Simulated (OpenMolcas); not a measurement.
## Multiconfigurational calculation for Re⁶⁺ complex

System: Re⁶⁺ with 6 ligands (O; octahedron, 1.82 Å), neutralised by 6 outer point charges of +1 e, whose field is part of the energies.
Method: state-averaged SS-CASPT2, IPEA shift 0.25, imaginary shift 0.1 hartree, closed shells 5s 5p of the metal and the valence shells of the ligands correlated, active space 1 electron in the shell 5d, basis ANO-RCC-VDZP on the metal and ANO-RCC-VDZP on the ligands, DKH2 scalar Hamiltonian, spin-orbit coupling by RASSI with atomic mean-field integrals (OpenMolcas).

## The input
```
&GATEWAY
Coord
7

Re 0.0 0.0 0.0
O 1.820000 0.000000 0.000000
O 0.000000 1.820000 0.000000
O -1.820000 0.000000 0.000000
O 0.000000 -1.820000 0.000000
O 0.000000 0.000000 1.820000
O 0.000000 0.000000 -1.820000
Basis=Re.ANO-RCC-VDZP,O.ANO-RCC-VDZP
Group=XYZ
NoMove
AngMom=0.0 0.0 0.0
AMFI
RICD
XField
3 Angstrom 0
4.620000 0.000000 0.000000 1.000000
0.000000 4.620000 0.000000 1.000000
0.000000 0.000000 4.620000 1.000000
&SEWARD
&RASSCF
FileOrb=start.orb
Symmetry=1
Spin=2
nActEl=1 0 0
Inactive=30 34
Ras2=5 0
CIRoot=5 5 1
SDav=5
CIMx=300
Iter=150 100
PrWF=0.3
OrbListing=Nothing
MaxOrb=0
LevShft=1.0
>>> COPY $Project.JobIph JOB001
&RASSI
NrOfJobIphs=1 5
1 2 3 4 5
IphNames
JOB001
EJob
SpinOrbit
DIPRint=1.0
SOCoupling=1000.0
Subsets=2
Property=9
'ANGMOM' 1 'ANGMOM' 2 'ANGMOM' 3 'MLTPL  1' 1 'MLTPL  1' 2 'MLTPL  1' 3
'AMFI' 1 'AMFI' 2 'AMFI' 3
SOProperty=3
'ANGMOM' 1 'ANGMOM' 2 'ANGMOM' 3
>>> COPY JOB001 $Project.JobIph
&CASPT2
Multistate=5 1 2 3 4 5
NoMult
Frozen=17 19
IPEA=0.25
Imaginary=0.1
MaxIter=60
WThr=0.0 0.3 0.05
PrWF=0.5
NoMix
```

The file start.orb holds starting orbitals from an earlier step. A driver script formed the levels outside the program, from RASSI's spin-orbit matrix and the CASPT2 energies (for multi-state variants, the effective Hamiltonian), averaged over the components of each term or state. The log and the time are those of the CASPT2 step.

Run as:
```bash
OMP_NUM_THREADS=1 MOLCAS_MEM=2457 MOLCAS_PROJECT=a pymolcas a.inp > a.log  # once for each step of the input, in one work folder
```

## Log (extracts)
```
--- CASPT2 ---
Orbital specifications:
      -----------------------

      Symmetry species                           1   2
                                                ag  au
      Frozen orbitals                           17  19
      Inactive orbitals                         13  15
      Active orbitals                            5   0
      Secondary orbitals                        43  40
      Deleted orbitals                           0   0
      Number of basis functions                 78  74
Type of calculation                        SS-CASPT2
      Fock operator                              state-specific
      IPEA shift                                 0.25
      Real shift                                 0.00
      Imaginary shift                            0.10
      The input orbitals will be transformed to quasi-canonical
Reference energy:      -17127.7822166298
      E2 (Non-variational):      -1.7409482961
      Shift correction:          -0.0024092611
      E2 (Variational):          -1.7433575572
      Total energy:          -17129.5255741870
      Residual norm:              0.0000002008
      Reference weight:           0.63584
      Contributions to the CASPT2 correlation energy
      Active & Virtual Only:          0.0000000001
      One Inactive Excited:          -0.0652508372
      Two Inactive Excited:          -1.6756974590
Reference energy:      -17127.7822166297
      E2 (Non-variational):      -1.7409477515
      Shift correction:          -0.0024092528
      E2 (Variational):          -1.7433570043
      Total energy:          -17129.5255736340
      Residual norm:              0.0000002009
      Reference weight:           0.63584
      Contributions to the CASPT2 correlation energy
      Active & Virtual Only:          0.0000000001
      One Inactive Excited:          -0.0652505753
      Two Inactive Excited:          -1.6756971763
::    CASPT2 Root  1     Total energy: -17129.52557419
::    CASPT2 Root  2     Total energy: -17129.52557363
::    CASPT2 Root  3     Total energy: -17129.52539836
::    CASPT2 Root  4     Total energy: -17129.34732201
::    CASPT2 Root  5     Total energy: -17129.34732702
```

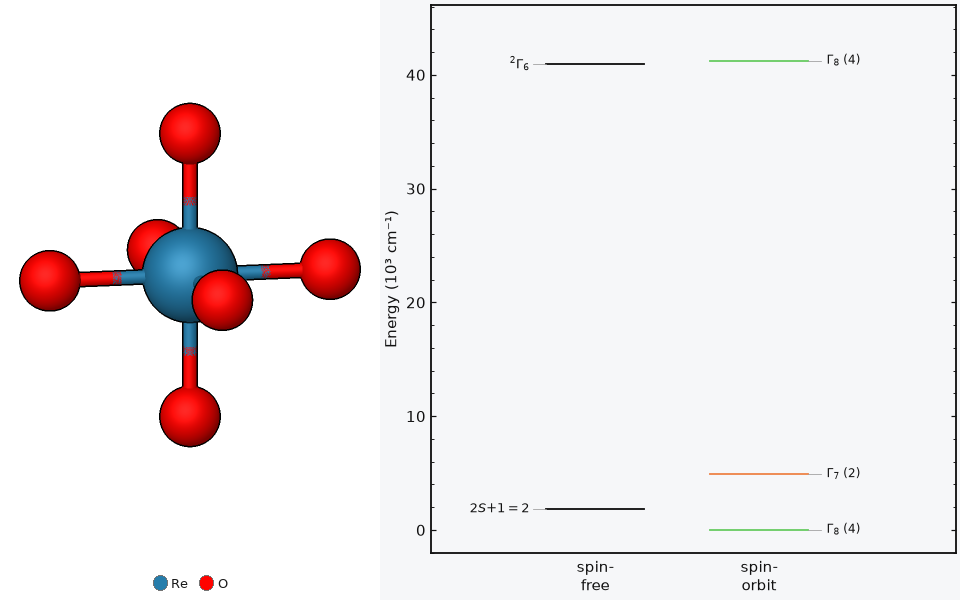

Figure 1. Re⁶⁺ (5d) with 6 ligands, O²⁻, at 1.82 Å (arrangement: octahedron, Oh), neutralised by outer point charges of +1 e, and its levels. Labels give the representation in O, Td, D4 or D3 as the site allows (double group for half-integer spin) where it could be assigned and, in brackets, the degeneracy; spin-free states, where drawn, share the zero of the spin-orbit levels. The ground level is Γ₈, 4-fold degenerate, 100 % from states of spin multiplicity 2. The next level lies at 4,890 cm⁻¹ (Γ₇). A ligand-field fit to the spin-free states gives |10Dq| = 39,100 cm⁻¹.

## Key numbers

```tsv
quantity	value
outcome	converged
energy of the lowest spin-free term	−17129.52552 hartree
energy of the lowest spin-orbit level	−17129.53383 hartree
CASPT2 correlation energy	−1.7433 hartree
largest spread among components of a term	38.6 cm⁻¹
lowest reference weight	0.625
hardware	1 thread of Arm Neoverse V1, 24 GiB of memory available, shared host
wall time	15 s
peak memory	0.6 GiB
```

## Remarks

Caveats: covalent bonds, ligand orbitals missing from the active space; bare point charges leave oxide and sulfide ligands too diffuse, field too small; distances are set from ionic radii, not optimised.
